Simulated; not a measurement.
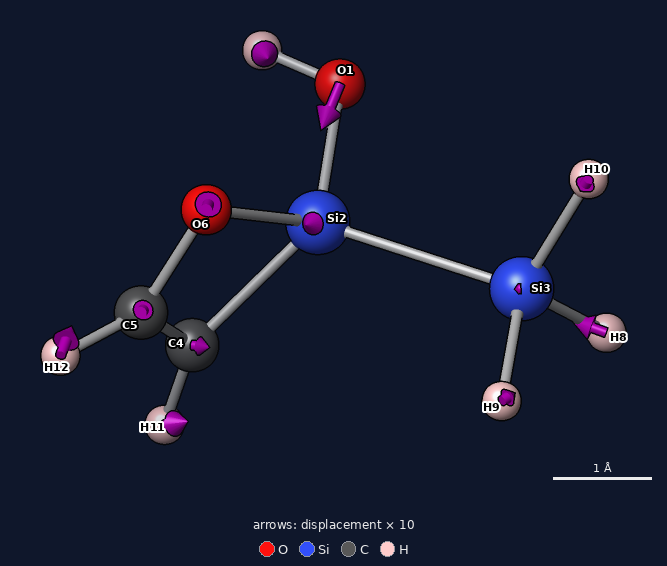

A relaxation of C2H6O2Si2. The starting structure is drawn; purple arrows show the displacements, magnified 10 times. The two geometries are superimposed by the best rigid fit.

The picture is a ball-and-stick view, seen at a tilt.

The start comes from PBE-D4/def2-SVP.

All numbers below come from an electronic-structure code, RKS PBE0-D4/def2-TZVP.

Input file:
```yaml
crystal:
  periodic: [false, false, false]
  atoms:
    - {symbol: O, position_ang: [1.995273, 0.272231, -0.909758]}
    - {symbol: Si, position_ang: [0.445407, 0.116489, -0.309844]}
    - {symbol: Si, position_ang: [0.601459, -0.972368, 1.754140]}
    - {symbol: C, position_ang: [-1.050014, -0.116282, -1.377734]}
    - {symbol: C, position_ang: [-1.415950, 1.102651, -0.878919]}
    - {symbol: O, position_ang: [-0.424526, 1.662068, -0.102856]}
    - {symbol: H, position_ang: [2.051006, 0.655283, -1.804475]}
    - {symbol: H, position_ang: [1.006916, -2.408403, 1.555198]}
    - {symbol: H, position_ang: [-0.749923, -0.933758, 2.413177]}
    - {symbol: H, position_ang: [1.611397, -0.297044, 2.641288]}
    - {symbol: H, position_ang: [-1.637036, -0.816588, -1.980950]}
    - {symbol: H, position_ang: [-2.357008, 1.680419, -0.965267]}
basis:
  gaussian: {orbitals: def2-TZVP}
hamiltonian: {xc: pbe0, dispersion: d4}
relax: {f_tol: 0.005, max_steps: 150}
```

Command:
```bash
dft run in.yaml --threads 4 --pin off --events-out ev --progress --plain --max-ram 10444MiB
```

Q: Describe the change and its energy.

A: The largest move after the best rigid fit is that of O1, 0.057 Å. By element the largest moves are O 0.057 Å, H 0.048 Å, Si 0.031 Å, C 0.025 Å. Some distances before and after: Si2–O6 1.786 → 1.724 Å, O1–Si2 1.669 → 1.633 Å, C4–C5 1.367 → 1.345 Å, C5–H12 1.108 → 1.088 Å. Bond angles that change, for instance: Si2–O1–H7 114.8° → 117.4°. Over 8 accepted moves (9 points after the start) the energy falls by 0.098 eV. The largest force component goes from 1.1 to 0.0049 eV/Å. The line search rejected the trial step at point 6 of the run, counted from 0. Cost: 51 s on 4 threads of Arm Neoverse V1, on a shared host.
